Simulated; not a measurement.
Consider LiPdF3.

The calculation's input:

```
crystal:
  lattice:
    - [5.29276656, 0.0, 0.0]
    - [-2.64638328, 4.5836703, 0.0]
    - [0.0, 0.0, 4.71496534]
  atoms:
    - { symbol: Li, position: [0.66666667, 0.33333333, 0.25] }
    - { symbol: Li, position: [0.33333333, 0.66666667, 0.75] }
    - { symbol: Pd, position: [0.0, 0.0, 0.5] }
    - { symbol: Pd, position: [0.0, 0.0, 0.0] }
    - { symbol: F, position: [0.3257619, 0.16288095, 0.75] }
    - { symbol: F, position: [0.6742381, 0.83711905, 0.25] }
    - { symbol: F, position: [0.83711905, 0.16288095, 0.75] }
    - { symbol: F, position: [0.16288095, 0.83711905, 0.25] }
    - { symbol: F, position: [0.83711905, 0.6742381, 0.75] }
    - { symbol: F, position: [0.16288095, 0.3257619, 0.25] }
kpoints:
  mp_grid: { grid: [6, 6, 6] }
hamiltonian:
  xc: pbesol
scf:
  occupations: { method: fermi_dirac, width: 0.03 }
relax:
  f_tol: 0.01
  cell: {}
  max_steps: 120
output:
  write_density: true
  write_potential: true
  elf: true
  volumetric_format: npy
```

Launched as:

```sh
dft run input.yaml --threads 4 --pin off --max-ram 4608MiB --backend cpu --events-out ev --progress --plain --runs-dir out
```

Below, planes, directions and counts refer to the conventional cell (a = 5.03 Å, b = 5.03 Å, c = 6.41 Å, α = 90.00°, β = 90.00°, γ = 120.00°).

The fields are those of the run's last geometry, not of the input's.

Space group P6₃/mmc; a cell that goes back to a database of computed crystals (as listed there, or changed since), not necessarily the ambient phase; started from the KVCl3-194 prototype, which need not be the ambient phase.

Method: DFT, PBEsol, plane waves, PAW.

Q: What can the converged valence pseudo-density and electron localisation function tell about the bonding?

A: Pd–F (2.14 Å): ρ is about 0.53 e/Å³ halfway; the ELF peaks at about 0.80 in the valence shell of F, 0.6 Å from its nucleus, and drops to about 0.10 between the two atoms; no shared electron pair shows on this line.

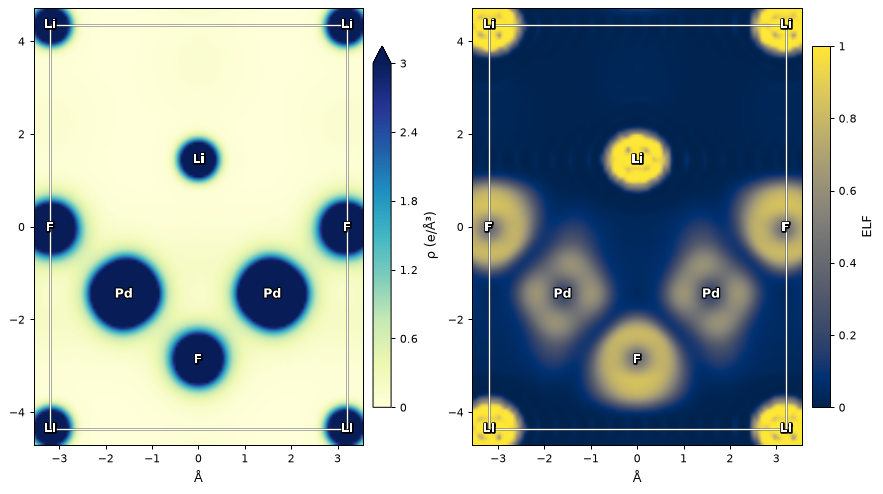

Computed valence pseudo-density and electron localisation function on the (110) plane of the conventional cell, in this order. 

Time and hardware: the PBEsol relaxation behind this (10 atoms in its input) needed 57 s of wall time on 4 threads of Arm Neoverse V2, with a peak memory of 0.58 GiB. The host was shared with other jobs. The program was a development build.
